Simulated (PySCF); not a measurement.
# C$_{4}$H$_{9}$ClSi: geometry relaxation

- system: C$_{4}$H$_{9}$ClSi
- method: PBE0-D3(BJ)/def2-SVP geometry optimisation from a GFN2-xTB Hessian, gas phase (PySCF 2.14.0)

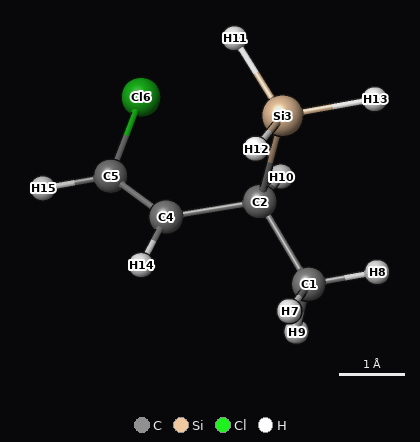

The starting structure (ball-and-stick view, seen at a tilt; atoms are numbered from 1 in the order of the input). Bond lengths as drawn: C–C 1.32 to 1.53 Å, C–Cl 1.73 Å, C–H 1.08 to 1.09 Å, C–Si 1.92 Å and H–Si 1.46 Å.

Input file:
```
{"job": {"kind": "geom", "xc": "PBE0", "basis": "def2-SVP", "d3": "d3bj", "grid": 1, "maxiter": 40}, "charge": 0, "multiplicity": 1}
C      0.713526    -1.634155     0.058841
C      0.088782    -0.292692    -0.315764
Si     1.368870     1.136046    -0.200480
C     -1.065824     0.027445     0.560651
C     -2.153447     0.694007     0.205874
Cl    -2.401873     1.289761    -1.396323
H      1.074155    -1.620118     1.085652
H      1.554156    -1.859522    -0.593704
H     -0.015586    -2.438361    -0.035205
H     -0.262084    -0.344386    -1.350364
H      0.721648     2.391127    -0.570460
H      1.861277     1.208324     1.177041
H      2.472437     0.824616    -1.110477
H     -0.992391    -0.297155     1.589799
H     -2.968058     0.923054     0.873007
```

The first line tells a small driver script what to run in PySCF; the rest is the geometry in Å.

Command:
```bash
OMP_NUM_THREADS=1 python <driver script> task.json out
```

What the program printed:
```
step      E/eV     max force
  0    -24672.59818   1.0515
  1    -24672.66862   0.1531
  2    -24672.67052   0.0338
  3    -24672.67076   0.0139
```

Trajectory as extended XYZ (Å, eV, eV/Å), 4 frames, from step=0 to step=3:
```
15
Properties=species:S:1:pos:R:3:forces:R:3 step=0 energy=-24672.59818
C     0.7135   -1.6342    0.0588   -0.0880   0.4140  -0.2000
C     0.0888   -0.2927   -0.3158    0.2670  -0.0770   0.3220
Si    1.3689    1.1360   -0.2005   -0.7240  -0.7460  -0.1580
C    -1.0658    0.0274    0.5607    0.4490  -0.0540  -0.2750
C    -2.1534    0.6940    0.2059   -0.2710   0.2330  -0.3540
Cl   -2.4019    1.2898   -1.3963   -0.0460   0.0640  -0.1280
H     1.0742   -1.6201    1.0857    0.1860  -0.0760   0.4390
H     1.5542   -1.8595   -0.5937    0.3660  -0.1770  -0.2130
H    -0.0156   -2.4384   -0.0352   -0.2420  -0.3310  -0.0130
H    -0.2621   -0.3444   -1.3504   -0.0290   0.1680  -0.3420
H     0.7216    2.3911   -0.5705   -0.1980   0.5770  -0.1590
H     1.8613    1.2083    1.1770    0.2360   0.0550   0.5450
H     2.4724    0.8246   -1.1105    0.5320  -0.0350  -0.3510
H    -0.9924   -0.2972    1.5898   -0.0680  -0.1000   0.5420
H    -2.9681    0.9231    0.8730   -0.3700   0.0860   0.3450
15
Properties=species:S:1:pos:R:3:forces:R:3 step=1 energy=-24672.66862
C     0.7142   -1.6490    0.0400    0.0390  -0.0910   0.0540
C     0.0924   -0.2989   -0.3094   -0.0300   0.0350  -0.1460
Si    1.3658    1.1154   -0.2021    0.1030   0.0910   0.0180
C    -1.0667    0.0464    0.5620   -0.0250  -0.0180   0.1060
C    -2.1808    0.6928    0.2067   -0.0410   0.0290   0.0250
Cl   -2.4885    1.2500   -1.4035    0.0230  -0.0270   0.0440
H     1.0839   -1.6671    1.0800   -0.0160   0.0060  -0.0450
H     1.5665   -1.8839   -0.6165   -0.0190   0.0140   0.0100
H    -0.0212   -2.4644   -0.0625    0.0200   0.0310   0.0020
H    -0.2520   -0.3050   -1.3609    0.0340   0.0140   0.0650
H     0.7621    2.4141   -0.6304   -0.0220  -0.0600   0.0180
H     1.8468    1.2424    1.2118   -0.0290  -0.0080  -0.0270
H     2.5575    0.8296   -1.0688   -0.0770  -0.0380   0.0210
H    -0.9993   -0.2387    1.6219    0.0000   0.0310  -0.0900
H    -2.9851    0.9243    0.9099    0.0410  -0.0080  -0.0550
15
Properties=species:S:1:pos:R:3:forces:R:3 step=2 energy=-24672.67052
C     0.7183   -1.6503    0.0441    0.0030  -0.0100   0.0030
C     0.0934   -0.3002   -0.3079   -0.0040   0.0050   0.0060
Si    1.3632    1.1176   -0.1979   -0.0250  -0.0220   0.0060
C    -1.0670    0.0460    0.5628   -0.0090  -0.0020   0.0130
C    -2.1753    0.6993    0.2023    0.0070  -0.0110   0.0080
Cl   -2.4661    1.2514   -1.4108   -0.0040   0.0060  -0.0110
H     1.0868   -1.6654    1.0831   -0.0020   0.0000  -0.0070
H     1.5710   -1.8819   -0.6123   -0.0060   0.0020   0.0040
H    -0.0153   -2.4660   -0.0587    0.0060   0.0050   0.0000
H    -0.2462   -0.3050   -1.3587    0.0070   0.0070   0.0060
H     0.7305    2.4082   -0.5967    0.0040   0.0070  -0.0100
H     1.8641    1.2288    1.2081    0.0020  -0.0020  -0.0020
H     2.5238    0.8261   -1.0962    0.0160   0.0080  -0.0030
H    -1.0024   -0.2379    1.6207    0.0010   0.0050  -0.0110
H    -2.9832    0.9373    0.8963    0.0040   0.0010  -0.0010
15
Properties=species:S:1:pos:R:3:forces:R:3 step=3 energy=-24672.67076
C     0.7166   -1.6507    0.0377   -0.0030   0.0080  -0.0010
C     0.0931   -0.2981   -0.3085    0.0050  -0.0090   0.0060
Si    1.3646    1.1174   -0.1960   -0.0010   0.0010  -0.0050
C    -1.0649    0.0473    0.5657   -0.0020   0.0040  -0.0100
C    -2.1765    0.6963    0.2078    0.0040  -0.0010  -0.0060
Cl   -2.4769    1.2431   -1.4062    0.0000  -0.0020   0.0070
H     1.0879   -1.6697    1.0754    0.0000  -0.0010   0.0000
H     1.5669   -1.8811   -0.6218    0.0010   0.0000   0.0000
H    -0.0184   -2.4646   -0.0661   -0.0020  -0.0020   0.0010
H    -0.2476   -0.2979   -1.3587    0.0010   0.0010   0.0010
H     0.7422    2.4039   -0.6270    0.0090  -0.0080   0.0070
H     1.8417    1.2457    1.2172   -0.0020   0.0020  -0.0110
H     2.5426    0.8141   -1.0697   -0.0070   0.0060   0.0070
H    -0.9943   -0.2326    1.6238   -0.0010   0.0010   0.0020
H    -2.9815    0.9348    0.9047   -0.0010   0.0010   0.0000
```

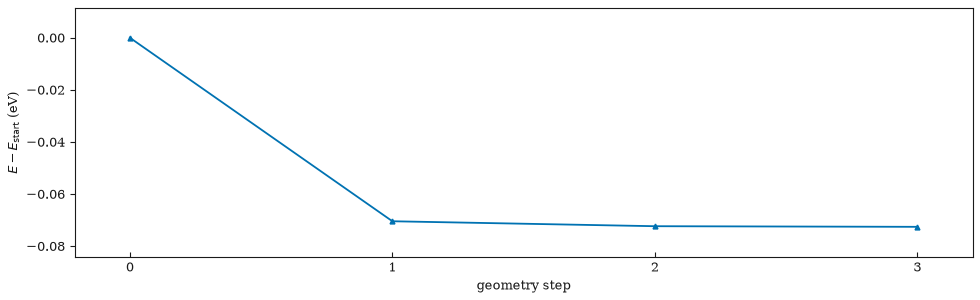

Progress of the relaxation, step by step (steps are counted from 0).

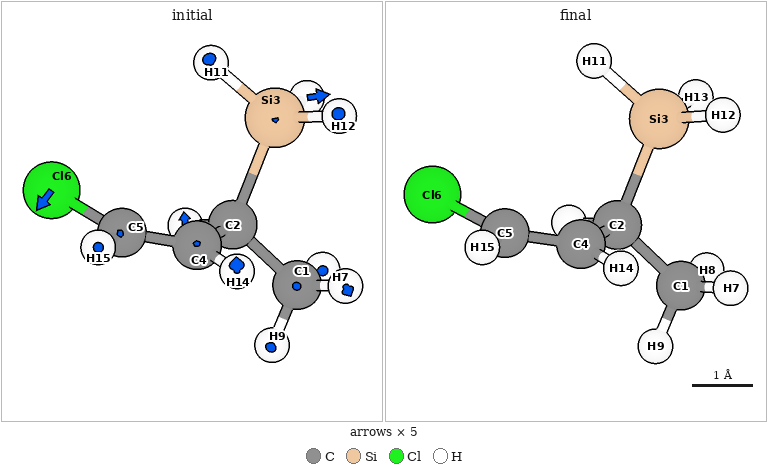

Before (left) and after (right) the relaxation, at one scale (ball-and-stick view, seen at a tilt). The blue arrows give the displacements, magnified 5 times. Over 3 geometry steps the energy falls by 0.073 eV. The largest force component goes from 0.75 to 0.011 eV/Å. Cl6 moves most after the best rigid fit: 0.089 Å. By element the largest moves are Cl 0.089 Å, H 0.082 Å, C 0.027 Å, Si 0.020 Å. Distances before and after: Si3–H11 1.460 → 1.493 Å, Si3–H12 1.465 → 1.497 Å, C2–Si3 1.922 → 1.906 Å, C4–H14 1.082 → 1.097 Å. Among the angles that change: Si3–C2–H10 107.8° → 105.2°, C2–Si3–H13 107.9° → 109.9°. (Atoms are counted from 1 in the order of the input.)

Results in brief:

- outcome: converged
- total energy: −906.703934 hartree
- hardware: 1 CPU thread, shared host
- wall time: 74 s
- peak memory: 0.63 GiB

Hardware: one thread of AMD EPYC. The machine was shared with other jobs.
